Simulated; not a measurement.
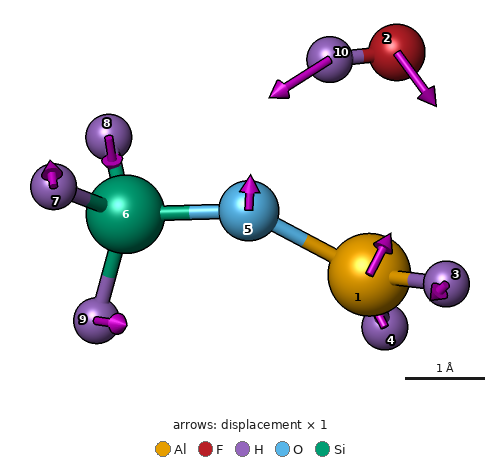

This is a relaxation of AlSiH6OF. The starting structure is drawn; purple arrows show the displacements, at their true length. The two geometries are superimposed by the best rigid fit.

Style: ball-and-stick. Shown face on.

The run was meant to prepare an end point of a later path (reaction) calculation, from a guessed geometry; whether the relaxed structure still is that end point isn't judged here.

The calculation used RKS B3LYP-D4/6-31G*.

The input:
```yaml
crystal:
  periodic: [false, false, false]
  atoms:
    - { symbol: Al, position_ang: [0.078606, -0.237141, -0.47539] }
    - { symbol: F, position_ang: [-0.089803, -0.257527, 2.39552] }
    - { symbol: H, position_ang: [1.469468, 0.502785, -0.551609] }
    - { symbol: H, position_ang: [-1.308416, 0.31935, -0.992116] }
    - { symbol: O, position_ang: [0.107095, -1.905017, 0.090202] }
    - { symbol: Si, position_ang: [-0.713878, -3.32331, -0.131473] }
    - { symbol: H, position_ang: [0.22067, -4.472301, -0.001647] }
    - { symbol: H, position_ang: [-1.784802, -3.474664, 0.8935] }
    - { symbol: H, position_ang: [-1.345222, -3.380043, -1.479598] }
    - { symbol: H, position_ang: [0.103284, -1.140131, 2.157712] }
basis:
  gaussian: { orbitals: "6-31G*" }
hamiltonian:
  xc: b3lyp
  dispersion: d4
relax:
  f_tol: 0.03
  max_steps: 50
```

Command:
```bash
dft run input.yaml --threads 1 --pin off --max-ram 2048MiB --backend cpu --events-out ev --progress --plain --runs-dir out
```

### What happened in the run?

The largest move after the best rigid fit is that of H10, 1.00 Å. Largest moves by element: H 1.00 Å, F 0.88 Å, Al 0.64 Å, O 0.48 Å, Si 0.07 Å. Some distances before and after: F2–H10 0.934 → 2.236 Å, O5–H10 2.204 → 0.976 Å, Al1–F2 2.876 → 1.691 Å, Al1–O5 1.761 → 2.008 Å. New bonds form, among them: Al1–F2 (2.88 → 1.69 Å), O5–H10 (2.20 → 0.98 Å). Bonds break, among them: F2–H10 (0.93 → 2.24 Å). Bond angles that change, for instance: H4–Al1–O5 116.9° → 100.6°, Al1–O5–Si6 139.6° → 128.1°, H3–Al1–O5 116.5° → 106.0°. Among other motions, groups turn about O5–Si6 by about 25°. The energy falls by 115.1 kJ/mol in 31 accepted moves (32 points after the start). Largest force component: 0.6 eV/Å at the start, 0.017 eV/Å at the end. The line search rejected the trial step at point 12 of the run, counted from 0.

Limits of the set-up: the start holds two separate molecules, 2.2 Å apart at their closest, whose relative position is a soft coordinate.

The B3LYP-D4/6-31G* relaxation behind this (10 atoms in its input) took 2.6 min on one thread of Arm Neoverse V1, with a peak memory of 0.16 GiB. The host was shared, so the time is rough. The program was a development build.
